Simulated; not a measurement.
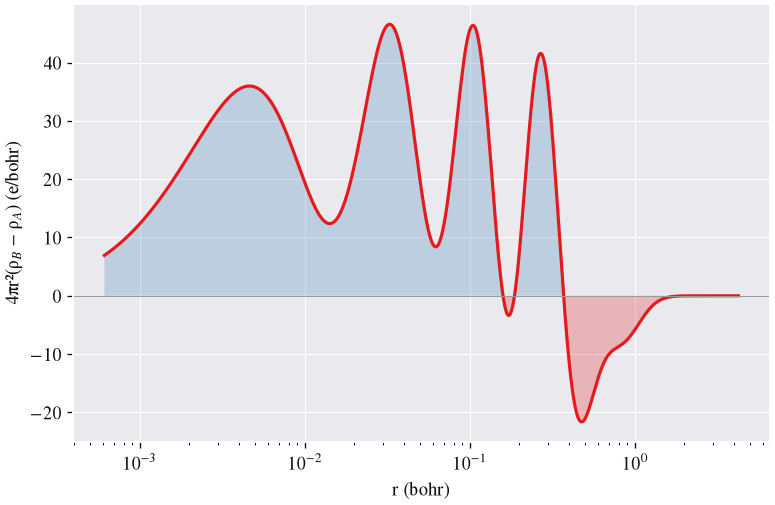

Two nuclei with the same 65 electrons, [Kr] 4d10 4f14 5s2 5p3, were computed: Pb¹⁷⁺; Pu²⁹⁺. The calculation used the in-house radial solver at this level: scalar-relativistic Kohn-Sham, PBE, spin-unpolarised, spherical densities, finite nucleus.

The plot shows the radial density of run B less that of run A; on the logarithmic r axis, areas aren't charges.

Question: Assign A and B and describe the change of the density.

Answer: A is Pb¹⁷⁺; B is Pu²⁹⁺. B holds 8.8 electrons more than A where the difference is positive (most at r = 0.033 bohr) and 8.8 electrons fewer where it is negative (most at r = 0.48 bohr), with no net change. The larger nuclear charge draws every shell in.

Of two timed runs behind this, the shorter needed 0.18 s of wall time and the longer 0.19 s, on one thread (processor not recorded).
